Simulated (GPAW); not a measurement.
Consider diamond-type (Si)1-x(Ge)x, x = 0.125.

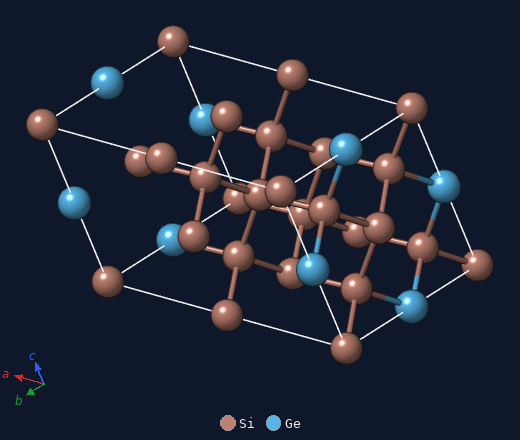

The structure (silicon pink, germanium blue). Bonds to atoms that aren't drawn are left out. Some periodic images of atoms are drawn too.

```xyz
16
Lattice="0.0000 5.4594 5.4594 5.4594 0.0000 5.4594 5.4594 5.4594 0.0000" Properties=species:S:1:pos:R:3 pbc="T T T"
Si    0.0046    5.4531    5.4520
Si    1.3319    1.3601    1.3581
Ge    2.7325    2.7377    0.0065
Si    4.1141    4.1221    1.3877
Ge    2.7345    0.0050    2.7305
Si    4.1223    1.3862    4.1092
Si    5.4664    8.1945    8.1843
Si    6.7935    4.0978    4.0938
Si    5.4605    8.1767    2.7289
Si    1.3692    4.0825    4.0917
Si    8.1859    5.4628    8.1941
Si    4.1079    6.8070    4.0837
Si    2.7390    2.7278    5.4604
Si    4.1159    4.0748    6.8125
Si    5.4592    5.4563    5.4598
Si    6.8273    6.8236    6.8203
```

Absorber: atom 1, with 1 Si at 2.34 Å, 2 Si at 2.35 Å and 1 Si at 2.36 Å (tetrahedral). Method: GPAW, PBE, excited-electron core hole (neutral cell), 16-atom cell with 7.7 Å between holes, 4×4×4 k points, dipole transitions, Gaussian full width 0.9 eV up to 4 eV, rising linearly to 3.5 eV at 25 eV.

**Question.** Predict the near-edge structure at the Si K edge.

Main maxima up to 24 eV above the zero (height): 1.7 eV (1.38), 3.7 eV (1.71), 6.9 eV (1.38), 9.6 eV (1.21), 13.0 eV (1.14) and 17.4 eV (0.87). A K edge sees empty p states on the absorber. The total-energy difference is 1851.62 eV. One term is added: -14.97 eV, since the hole is spin-paired here and a spin-polarised one costs that much less in the free atom (computed apart). The photon energy is then 1836.65 eV. The tabulated edge of the element is 1839 eV. The functional leaves an error of a few eV in such absolute values.

The Si K spectrum (energy from the bottom of the conduction band, which holds the excited electron; intensity scaled to a mean of 1 over the first 20 eV):

| E (eV) | isotropic | ε ∥ x | ε ∥ y |
| --- | --- | --- | --- |
| -2.0 | 0.00 | 0.00 | 0.00 |
| -0.5 | 0.01 | 0.02 | 0.01 |
| 1.0 | 1.00 | 1.02 | 0.99 |
| 2.5 | 1.16 | 1.10 | 1.18 |
| 4.0 | 1.61 | 1.58 | 1.62 |
| 5.5 | 0.83 | 0.87 | 0.82 |
| 7.0 | 1.36 | 1.40 | 1.34 |
| 8.5 | 0.83 | 0.84 | 0.82 |
| 10.0 | 1.14 | 1.11 | 1.16 |
| 11.5 | 0.91 | 0.90 | 0.91 |
| 13.0 | 1.14 | 1.11 | 1.15 |
| 14.5 | 0.84 | 0.84 | 0.85 |
| 16.0 | 0.76 | 0.73 | 0.77 |
| 17.5 | 0.87 | 0.85 | 0.87 |
| 19.0 | 0.78 | 0.80 | 0.77 |
| 20.5 | 0.76 | 0.77 | 0.75 |
| 22.0 | 0.68 | 0.69 | 0.67 |
| 23.5 | 0.67 | 0.67 | 0.67 |
| 25.0 | 0.83 | 0.83 | 0.83 |

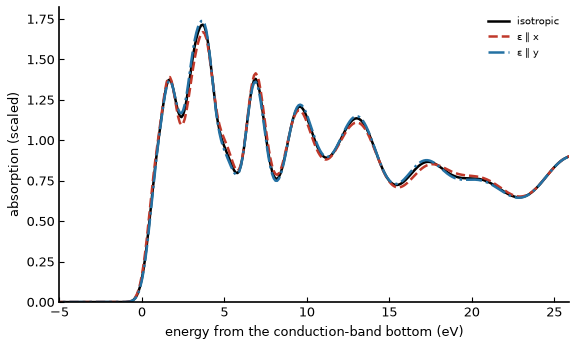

The Si K edge.

The mesh is coarse (0.25 Å⁻¹ between points), so small maxima may be mesh ripples. Lifetime broadening is put in by hand, and intensities beyond about 20 eV depend on it and on the partial waves; weight that the partial waves miss at high energy is lost.

Run times and hardware (GPAW, PBE, Si7Ge, 16 atoms, k-mesh 3×3×3, cutoff 400 eV), all on 4 MPI ranks of Arm Neoverse V2, shared host:

| run | spectrum's k-mesh | empty bands | core hole | wall time |
| --- | --- | --- | --- | --- |
| SCF | – | – | – | 29 s |
| core-level spectrum | 4×4×4 | 167 | XCH | 4.3 min |

[Banner, clock and machine lines of the logs are left out without a mark of their own.]

[Logs are printed without paths, hosts, clocks, repeated set-up lines and the standing remarks that a program may print on its own settings, such as how far it seeks lower states.]

[Hosts, paths, dates, database ids (printed as entryN), source tags and the programs' standing remarks are cut or masked in the printed files.]

[Lists of maxima count a maximum above −3 eV only where it reaches 4 % of the highest in the window and stands out from its surroundings by 2 % of it (1.5 % where it reaches 55 %); shoulders and weaker maxima are passed over, and of the rest the first, up to two pre-edge ones and the few strongest are named.]
